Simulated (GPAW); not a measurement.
# Work function of Cl-GeGe-Cl chair monolayer at several levels

Aim: the work function of both faces of Cl-GeGe-Cl chair monolayer, and its spread over functionals and bases.

Main program and level: GPAW 26.7.0; GPAW, PAW setups; layer in a repeated cell with vacuum, relaxation of atoms and in-plane cell, in the first sound run; inputs show where later runs differ.

### Step 1. Starting point

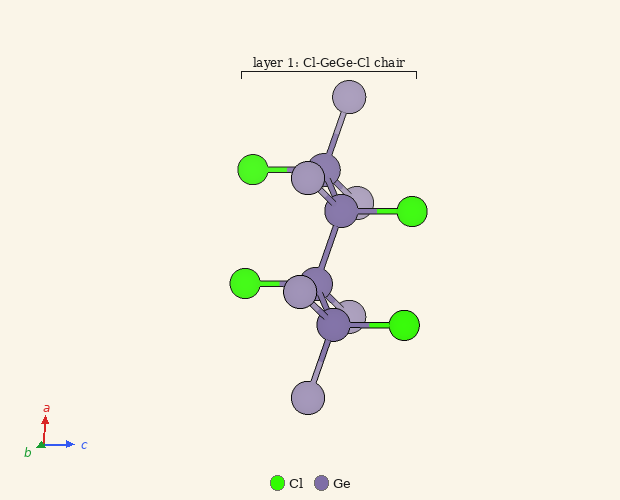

The cell as given, from the side, with the c axis across the page (chlorine green, germanium purple). 2×1×1 cells are drawn. Some periodic images of atoms are drawn too.

The cell holds 4 atoms: 2 Cl and 2 Ge. Its edges and angles: a = 3.960 Å, b = 3.960 Å, c = 21.240 Å, α = 90.0°, β = 90.0°, γ = 120.0°. Vacuum lies along c.

### Step 2. Relaxation

The atoms are relaxed first, since the surface dipole, and with it the work function, follows the positions of the outer layers.

run.py reads:

```python
import json
import numpy as np
from ase import Atoms
from ase.filters import FrechetCellFilter
from ase.optimize import BFGS
from gpaw import GPAW, PW

slab = Atoms(
    ['Cl', 'Ge', 'Ge', 'Cl'],
    positions=[
        [1.98000, 1.14315, 8.00000],
        [1.98000, 1.14315, 10.22000],
        [-0.00000, 2.28631, 11.02000],
        [-0.00000, 2.28631, 13.24000]],
    cell=[[3.96, 0.0, 0.0], [-1.98, 3.42946, 0.0], [0.0, 0.0, 21.24]],
    pbc=[True, True, True])

slab.calc = GPAW(mode=PW(600), xc='PBE', kpts={'size': (9, 9, 1), 'gamma': True},
                 occupations={'name': 'fermi-dirac', 'width': 0.05}, nbands='200%',
                 convergence={'density': 1e-05}, maxiter=200,
                 symmetry={'tolerance': 1e-3}, txt='slab.txt')
result = {}
# The in-plane cell is free; stress needs a cell that repeats along all three vectors
path = []
opt = BFGS(FrechetCellFilter(slab, mask=[1, 1, 0, 0, 0, 1]), maxstep=0.2)
opt.attach(lambda: path.append((slab.get_potential_energy(), slab.positions.tolist(), slab.get_forces().tolist())))
result['relaxed'] = bool(opt.run(fmax=0.02, steps=45))
result['path'] = path
result['cell'] = slab.cell.tolist()
print('in-plane lattice', slab.cell.cellpar().round(4)[[0, 1, 5]])
energy = slab.get_potential_energy()
fermi = slab.calc.get_fermi_level()
v = slab.calc.get_electrostatic_potential().mean((0, 1)) - fermi
n = slab.calc.get_pseudo_density().mean((0, 1))
L = slab.cell[2, 2]
z = np.arange(len(v)) * L / len(v)
low, high = slab.positions[:, 2].min(), slab.positions[:, 2].max()
below, above = np.interp([low - 5.8, high + 5.8], z, v)
slopes = [np.interp(x, z, np.gradient(v, z)) for x in (low - 5.8, high + 5.8)]
eps = np.array([[slab.calc.get_eigenvalues(k, s) for k in range(len(slab.calc.get_ibz_k_points()))]
                for s in range(slab.calc.get_number_of_spins())]) - fermi
top, bottom = eps[eps < 0].max(), eps[eps > 0].min()
dipole = slab.get_dipole_moment()[2]
print(f'energy {energy:.4f} eV, Fermi level {fermi:.4f} eV, dipole {dipole:.5f} e A')
print(f'potential 5.8 A off the faces, from the Fermi level: lower {below:.4f} eV, upper {above:.4f} eV')
print(f'slope of the potential there: lower {slopes[0]:.5f}, upper {slopes[1]:.5f} eV/A')
print(f'nearest levels on the mesh: {top:.4f} and {bottom:.4f} eV')
print('magnetic moment', round(slab.get_magnetic_moment(), 3))
result.update(energy=energy, fermi=fermi, dipole=dipole, below=below, above=above, slopes=slopes, edges=[top, bottom],
              z=z.tolist(), v=v.tolist(), n=n.tolist(), positions=slab.positions.tolist(),
              forces=slab.get_forces(apply_constraint=False).tolist(), moments=slab.get_magnetic_moments().tolist())
json.dump(result, open('result.json', 'w'))
```

Command:

```console
> OMP_NUM_THREADS=1 OPENBLAS_NUM_THREADS=1 python run.py
```

What it wrote:

```text
Step          Energy          fmax
BFGS:    0      -14.656524        0.771518
BFGS:    1      -14.685401        0.704442
BFGS:    2      -14.745946        0.712693
BFGS:    3      -14.770680        0.758231
BFGS:    4      -14.864936        0.379018
BFGS:    5      -14.875051        0.124004
BFGS:    6      -14.876113        0.022530
BFGS:    7      -14.876110        0.014623
in-plane lattice [  4.2269   4.2269 120.    ]
energy -14.8747 eV, Fermi level -3.3918 eV, dipole 0.00134 e A
potential 5.8 A off the faces, from the Fermi level: lower 6.2336 eV, upper 6.2336 eV
slope of the potential there: lower -0.00015, upper 0.00015 eV/A
nearest levels on the mesh: -0.0246 and 1.1830 eV
magnetic moment 0.0
```

Run time: 4 min. Hardware: 1 thread of Intel Xeon Platinum 8488C (Sapphire Rapids), shared host; peak memory 0.41 GiB.

Numbers from this step:

- dipole along the normal: 0.001339 e·Å
- levels nearest the Fermi level on the mesh: -0.02460, 1.183 eV from the Fermi level

The electrostatic potential energy of an electron (without an applied field's), less the Fermi level, planar mean by z:

```csv
z (Å),"electrostatic potential energy of an electron (without an applied field's), less the Fermi level, planar mean (eV)"
0,6.23
2,6.23
4,6.23
6,6.21
8,-6.22
10,-7.48
12,2.53
14,4.78
16,6.23
18,6.23
20,6.23
```

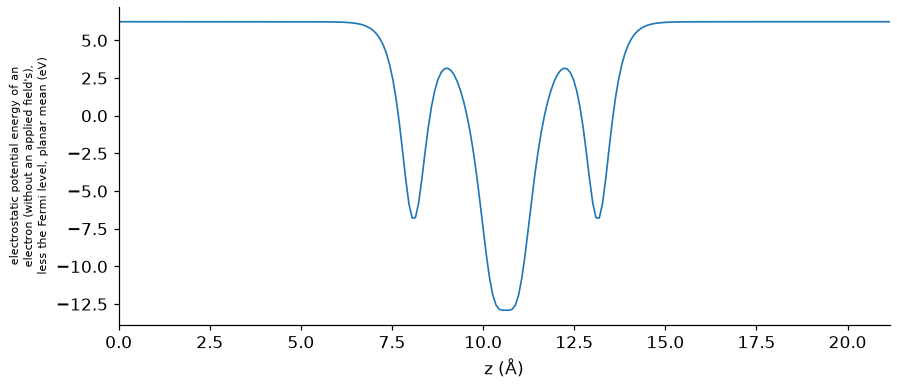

Electrostatic potential energy of an electron (without an applied field's), less the Fermi level, planar mean against z.

The pseudo valence density, planar mean oscillates, so the rows of the table below give means over windows of 2 Å about each position, cut where the curve ends. Its maxima inside the range that stand out by 2 % of the span (Å: e/Å³): 7.8: 0.302, 8.3: 0.306, 9.9: 0.194, 10.6: 0.305, 11.3: 0.194, 12.9: 0.306, 13.5: 0.302. Its minima: 8.1: 0.290, 9.2: 0.106, 10.3: 0.131, 11.0: 0.131, 12.0: 0.106, 13.1: 0.290.

Pseudo valence density, planar mean against z; means over each step:

```csv
z (Å),"pseudo valence density, planar mean (e/Å³)"
4,5.7e-6
6,0.00655
8,0.219
10,0.171
12,0.177
14,0.137
16,4.3e-4
18,4.2e-7
```

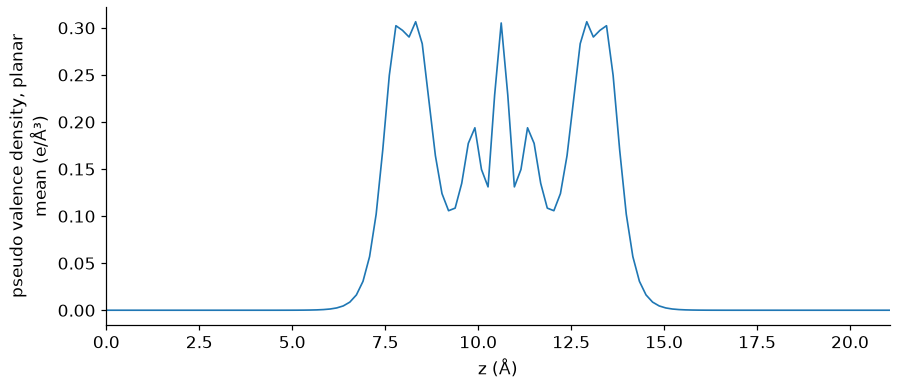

Pseudo valence density, planar mean, plotted against z.

The relaxation lowered the energy of the cell by 0.218 eV (energies extrapolated to zero smearing; the optimiser's log prints free energies). The largest force left on a free atom is 0.015 eV/Å.

### Step 3. Plane waves, PBE

The work function is the vacuum plateau of the electrostatic potential less the Fermi level; a dipole layer lets the two faces have plateaus of their own.

This step: GPAW, PAW setups; slab in vacuum (GPAW 26.7.0).

The cell differs from the one that the last finished run ended in (c 21.240 → 21.061 Å).

run.py: that of step 2 with these lines changed.

```diff
@@ -3,4 +3,2 @@
 from ase import Atoms
-from ase.filters import FrechetCellFilter
-from ase.optimize import BFGS
 from gpaw import GPAW, PW
@@ -10,22 +8,15 @@
     positions=[
-        [1.98000, 1.14315, 8.00000],
-        [1.98000, 1.14315, 10.22000],
-        [-0.00000, 2.28631, 11.02000],
-        [-0.00000, 2.28631, 13.24000]],
-    cell=[[3.96, 0.0, 0.0], [-1.98, 3.42946, 0.0], [0.0, 0.0, 21.24]],
-    pbc=[True, True, True])
+        [2.11346, 1.22020, 8.00000],
+        [2.11346, 1.22020, 10.19066],
+        [0.00000, 2.44041, 10.87006],
+        [0.00000, 2.44041, 13.06072]],
+    cell=[[4.22691, -0.0, 0.0], [-2.11346, 3.66061, 0.0], [0.0, 0.0, 21.0607]],
+    pbc=[True, True, False])
 
-slab.calc = GPAW(mode=PW(600), xc='PBE', kpts={'size': (9, 9, 1), 'gamma': True},
+slab.calc = GPAW(mode=PW(400), xc='PBE', kpts={'size': (9, 9, 1), 'gamma': True},
                  occupations={'name': 'fermi-dirac', 'width': 0.05}, nbands='200%',
                  convergence={'density': 1e-05}, maxiter=200,
+                 poissonsolver={'dipolelayer': 'xy'},
                  symmetry={'tolerance': 1e-3}, txt='slab.txt')
 result = {}
-# The in-plane cell is free; stress needs a cell that repeats along all three vectors
-path = []
-opt = BFGS(FrechetCellFilter(slab, mask=[1, 1, 0, 0, 0, 1]), maxstep=0.2)
-opt.attach(lambda: path.append((slab.get_potential_energy(), slab.positions.tolist(), slab.get_forces().tolist())))
-result['relaxed'] = bool(opt.run(fmax=0.02, steps=45))
-result['path'] = path
-result['cell'] = slab.cell.tolist()
-print('in-plane lattice', slab.cell.cellpar().round(4)[[0, 1, 5]])
 energy = slab.get_potential_energy()
```

What it wrote:

```text
energy -14.8108 eV, Fermi level -3.3677 eV, dipole 0.00161 e A
potential 5.8 A off the faces, from the Fermi level: lower 6.2357 eV, upper 6.2324 eV
slope of the potential there: lower -0.00015, upper 0.00015 eV/A
nearest levels on the mesh: -0.0246 and 1.1833 eV
magnetic moment 0.0
```

Wall time 17 s (1 thread); peak memory 0.22 GiB.

This step gave:

- dipole along the normal: 0.001612 e·Å
- levels nearest the Fermi level on the mesh: -0.02465, 1.183 eV from the Fermi level
- upper work function: 6.232 eV
- lower work function: 6.236 eV

Electrostatic potential energy of an electron (without an applied field's), less the Fermi level, planar mean against z:

```csv
z (Å),"electrostatic potential energy of an electron (without an applied field's), less the Fermi level, planar mean (eV)"
0,6.23
2,6.24
4,6.24
6,6.21
8,-6.72
10,-9.25
12,2.88
14,5.17
16,6.23
18,6.23
20,6.23
```

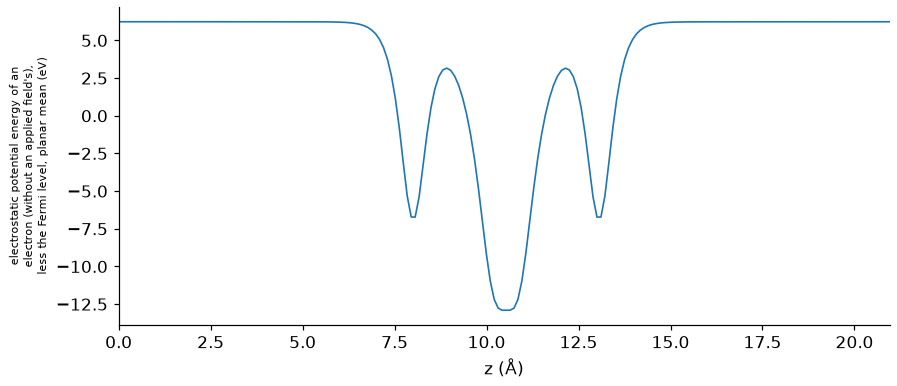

Electrostatic potential energy of an electron (without an applied field's), less the Fermi level, planar mean, plotted against z.

The pseudo valence density, planar mean oscillates, so the rows of the table below give means over windows of 1 Å about each position, cut where the curve ends. Its maxima inside the range that stand out by 2 % of the span (Å: e/Å³): 7.7: 0.306, 8.2: 0.302, 9.9: 0.184, 10.5: 0.305, 11.2: 0.184, 12.9: 0.302, 13.3: 0.306. Its minima: 8.0: 0.290, 9.2: 0.105, 10.1: 0.126, 11.0: 0.126, 11.8: 0.105, 13.1: 0.290.

The pseudo valence density, planar mean by z; means over each step:

```csv
z (Å),"pseudo valence density, planar mean (e/Å³)"
4,2.7e-6
5,8.8e-5
6,0.00302
7,0.0850
8,0.285
9,0.148
10,0.181
11,0.187
12,0.142
13,0.286
14,0.0995
15,0.00380
16,1.1e-4
17,3.4e-6
```

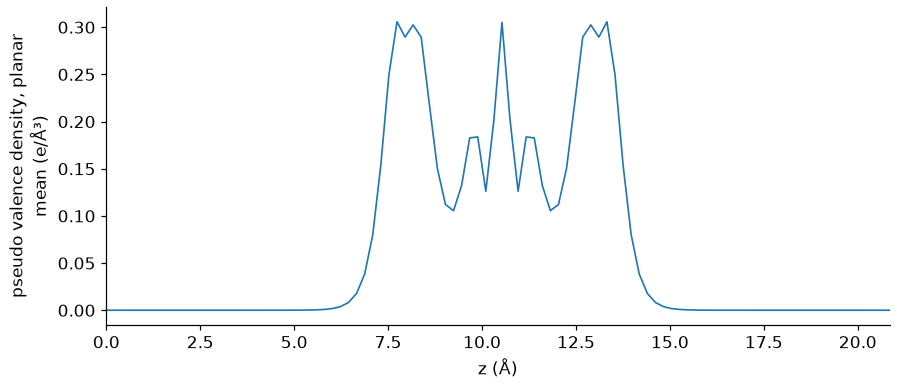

Pseudo valence density, planar mean, plotted against z.

The potential is flat to 1.5e-4 eV/Å where it is read, so the vacuum is wide enough.

### Step 4. Self-consistent run: xc = "LDA"

The same geometry under LDA, to see how far the functional moves the levels against the vacuum.

run.py: that of step 3 with these lines changed.

```diff
@@ -15,3 +15,3 @@
 
-slab.calc = GPAW(mode=PW(400), xc='PBE', kpts={'size': (9, 9, 1), 'gamma': True},
+slab.calc = GPAW(mode=PW(400), xc='LDA', kpts={'size': (9, 9, 1), 'gamma': True},
                  occupations={'name': 'fermi-dirac', 'width': 0.05}, nbands='200%',
```

What it wrote:

```text
energy -16.5741 eV, Fermi level -3.5593 eV, dipole 0.00163 e A
potential 5.8 A off the faces, from the Fermi level: lower 6.4006 eV, upper 6.3973 eV
slope of the potential there: lower -0.00015, upper 0.00015 eV/A
nearest levels on the mesh: -0.0182 and 1.0857 eV
magnetic moment 0.0
```

Elapsed: 17 s, on 1 thread; peak memory 0.21 GiB.

This step gave:

- dipole along the normal: 0.001629 e·Å
- levels nearest the Fermi level on the mesh: -0.01818, 1.086 eV from the Fermi level
- upper work function: 6.397 eV
- lower work function: 6.401 eV

Table of electrostatic potential energy of an electron (without an applied field's), less the Fermi level, planar mean by z:

```csv
z (Å),"electrostatic potential energy of an electron (without an applied field's), less the Fermi level, planar mean (eV)"
0,6.40
1,6.40
2,6.40
3,6.40
4,6.40
5,6.40
6,6.38
7,5.54
8,-6.55
9,3.33
10,-8.94
11,-9.98
12,3.17
13,-6.53
14,5.32
15,6.37
16,6.40
17,6.40
18,6.40
19,6.40
20,6.40
```

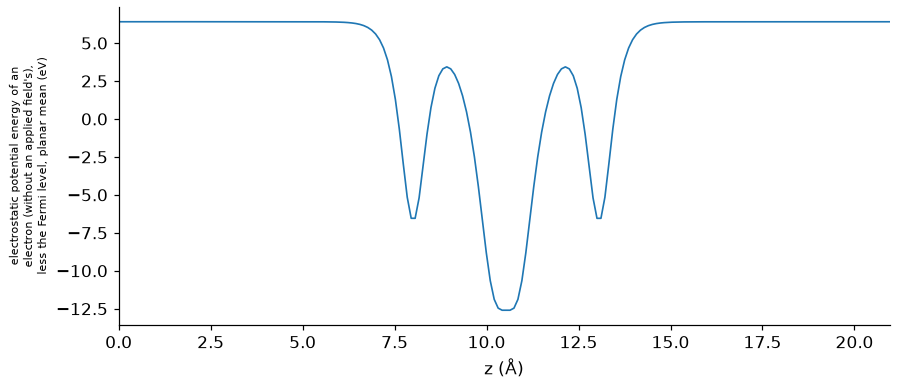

Electrostatic potential energy of an electron (without an applied field's), less the Fermi level, planar mean, plotted against z.

The pseudo valence density, planar mean oscillates, so the rows of the table below give means over windows of 2 Å about each position, cut where the curve ends. Its maxima inside the range that stand out by 2 % of the span (Å: e/Å³): 7.7: 0.305, 8.2: 0.302, 9.7: 0.185, 10.5: 0.306, 11.4: 0.185, 12.9: 0.302, 13.3: 0.305. Its minima: 8.0: 0.289, 9.2: 0.107, 10.1: 0.125, 11.0: 0.125, 11.8: 0.107, 13.1: 0.289.

Pseudo valence density, planar mean against z; means over each step:

```csv
z (Å),"pseudo valence density, planar mean (e/Å³)"
4,7.5e-6
6,0.00935
8,0.222
10,0.172
12,0.184
14,0.124
16,3.2e-4
18,0
```

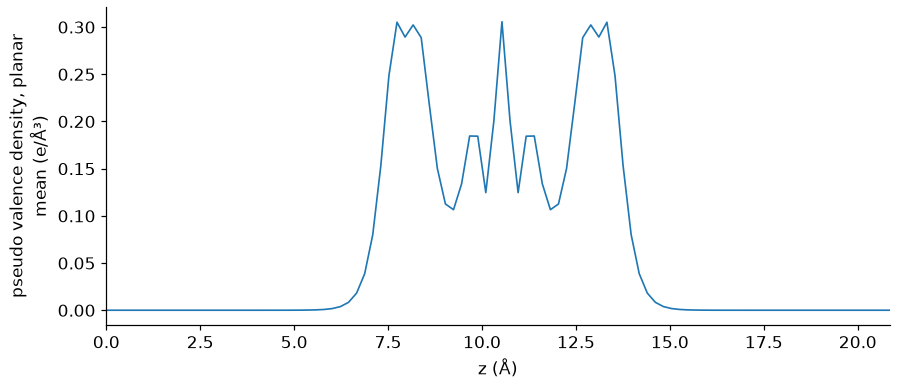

Pseudo valence density, planar mean against z.

Force by atom:

```csv
atom,x (eV/Å),y (eV/Å),z (eV/Å),size
Cl1,0.000,0.000,0.502,0.502
Ge2,0.000,0.000,-0.120,0.120
Ge3,0.000,0.000,0.120,0.120
Cl4,0.000,0.000,-0.502,0.502
```

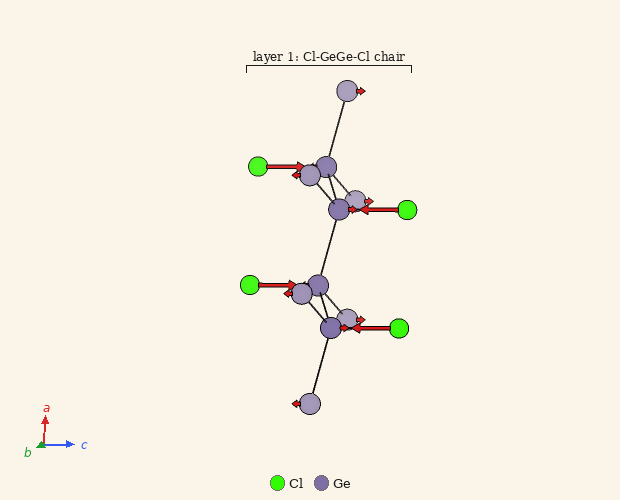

Force as arrows, the longest 0.502 eV/Å. 2×1×1 cells are drawn. Some periodic images of atoms are drawn too.

The upper face's work function is 6.397 eV, against 6.232 eV in the first plane-wave PBE run at this geometry.

### Step 5. OptPBE vdW: xc = "optPBE-vdW"

The same geometry under optPBE-vdW, to see how far the functional moves the levels against the vacuum (the van der Waals functionals take revPBE setups).

run.py: that of step 4 with these lines changed.

```diff
@@ -15,3 +15,3 @@
 
-slab.calc = GPAW(mode=PW(400), xc='LDA', kpts={'size': (9, 9, 1), 'gamma': True},
+slab.calc = GPAW(mode=PW(400), xc='optPBE-vdW', kpts={'size': (9, 9, 1), 'gamma': True},
                  occupations={'name': 'fermi-dirac', 'width': 0.05}, nbands='200%',
```

What it wrote:

```text
energy -48.7043 eV, Fermi level -3.5269 eV, dipole 0.00161 e A
potential 5.8 A off the faces, from the Fermi level: lower 6.4397 eV, upper 6.4364 eV
slope of the potential there: lower -0.00015, upper 0.00015 eV/A
nearest levels on the mesh: -0.0215 and 1.1689 eV
magnetic moment 0.0
```

Elapsed: 30 s, on 1 thread; peak memory 0.42 GiB.

This step gave:

* dipole along the normal: 0.001608 e·Å
* levels nearest the Fermi level on the mesh: -0.02151, 1.169 eV from the Fermi level
* upper work function: 6.436 eV
* lower work function: 6.440 eV

The electrostatic potential energy of an electron (without an applied field's), less the Fermi level, planar mean by z:

```csv
z (Å),"electrostatic potential energy of an electron (without an applied field's), less the Fermi level, planar mean (eV)"
0,6.44
2,6.44
4,6.44
6,6.41
8,-6.60
10,-9.22
12,2.91
14,5.33
16,6.43
18,6.44
20,6.44
```

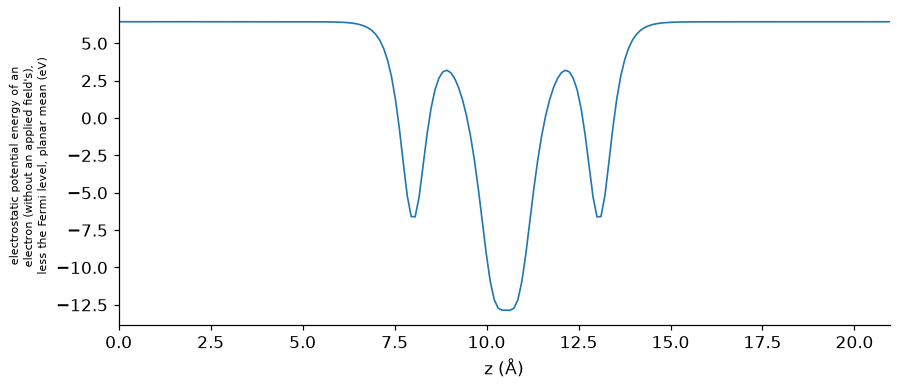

Electrostatic potential energy of an electron (without an applied field's), less the Fermi level, planar mean against z.

The upper face's work function is 6.436 eV, against 6.232 eV in the first plane-wave PBE run at this geometry.

### Step 6. Self-consistent run: xc = "RPBE"

The same geometry under RPBE, to see how far the functional moves the levels against the vacuum.

run.py: that of step 5 with these lines changed.

```diff
@@ -15,3 +15,3 @@
 
-slab.calc = GPAW(mode=PW(400), xc='optPBE-vdW', kpts={'size': (9, 9, 1), 'gamma': True},
+slab.calc = GPAW(mode=PW(400), xc='RPBE', kpts={'size': (9, 9, 1), 'gamma': True},
                  occupations={'name': 'fermi-dirac', 'width': 0.05}, nbands='200%',
```

What it wrote:

```text
energy -13.9340 eV, Fermi level -3.2930 eV, dipole 0.00161 e A
potential 5.8 A off the faces, from the Fermi level: lower 6.1772 eV, upper 6.1739 eV
slope of the potential there: lower -0.00015, upper 0.00015 eV/A
nearest levels on the mesh: -0.0412 and 1.2219 eV
magnetic moment 0.0
```

It took 18 s on 1 thread; peak memory 0.22 GiB.

This step gave:

- dipole along the normal: 0.001606 e·Å
- levels nearest the Fermi level on the mesh: -0.04121, 1.222 eV from the Fermi level
- upper work function: 6.174 eV
- lower work function: 6.177 eV

The electrostatic potential energy of an electron (without an applied field's), less the Fermi level, planar mean by z:

```csv
z (Å),"electrostatic potential energy of an electron (without an applied field's), less the Fermi level, planar mean (eV)"
0,6.18
1,6.18
2,6.18
3,6.18
4,6.18
5,6.18
6,6.15
7,5.32
8,-6.80
9,2.91
10,-9.38
11,-10.4
12,2.75
13,-6.79
14,5.10
15,6.14
16,6.17
17,6.17
18,6.17
19,6.17
20,6.17
```

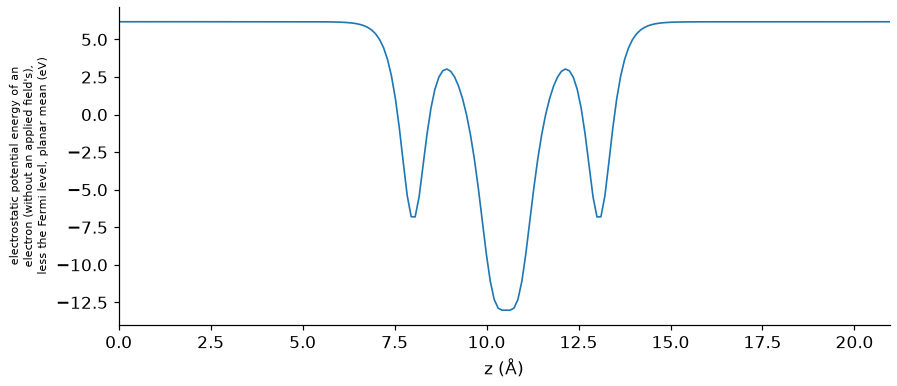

Electrostatic potential energy of an electron (without an applied field's), less the Fermi level, planar mean, plotted against z.

The upper face's work function is 6.174 eV, against 6.232 eV in the first plane-wave PBE run at this geometry.

[end of part 1 of 2]

[Logs are printed without paths, hosts, clocks, repeated set-up lines and the standing remarks that a program may print on its own settings, such as how far it seeks lower states.]

[Hosts, paths, dates, database ids (printed as entryN), source tags and the programs' standing remarks are cut or masked in the printed files.]
